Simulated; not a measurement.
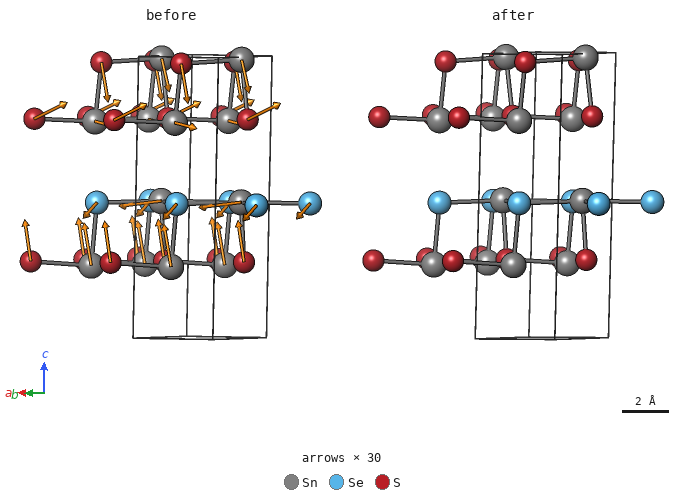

The structure of solid Sn₄SeS₃ (a generated structure, set up in Pm) (coarse preliminary run) before (left) and after (right) a relaxation, at one scale. The orange arrows give the displacements (the part carried along by the change of the cell is left out), magnified 30 times.

A ball-and-stick model of the cell of the calculation, repeated 2 × 1 × 1 with one cell outlined, seen from a free direction.

Level of theory: DFT PBE, scalar-relativistic, plane waves, PAW. Set-up: plane-wave cutoff 420 eV; k-point mesh 4 × 4 × 2; occupations gaussian; smearing width 0.1 eV; no spin polarisation; cell and atoms relaxed; force threshold 0.04 eV/Å; at most 70 steps.

What changed between the two?

A Sn atom moves most relative to the cell: 0.078 Å roughly along +a. By element the largest moves are Sn 0.078 Å, S 0.065 Å, Se 0.036 Å. The drawn cell changes as follows: a 4.315 → 4.302 Å (−0.3 %), b 4.155 → 4.157 Å (+0.1 %), c 12.500 → 12.652 Å (+1.2 %), β 91.4° → 92.3°; the volume changes by +0.9 %. Near-neighbour distances that change, for instance: Se–Sn 2.814 → 2.762 Å, S–Sn 2.666 → 2.623 Å, Se–Sn 2.908 → 2.870 Å, Se–Sn 3.086 → 3.119 Å. The space group stays Pm (No. 6). After 4 accepted moves (5 points after the start) the energy has fallen by 1.8 meV per atom. Largest force component: 0.19 eV/Å at the start, 0.035 eV/Å at the end. The pressure goes from −0.47 to 0.02 GPa. The SCF was repeated once at an unchanged geometry on a basis and grid sized afresh for the cell, which shifted the energy by less than 0.05 meV per atom at most. The run took 2.2 min on 1 thread of Intel(R) Xeon(R) Platinum 8259CL CPU @ 2.50GHz (Skylake/Cascade Lake), with other jobs on the host, peak memory 0.58 GiB.
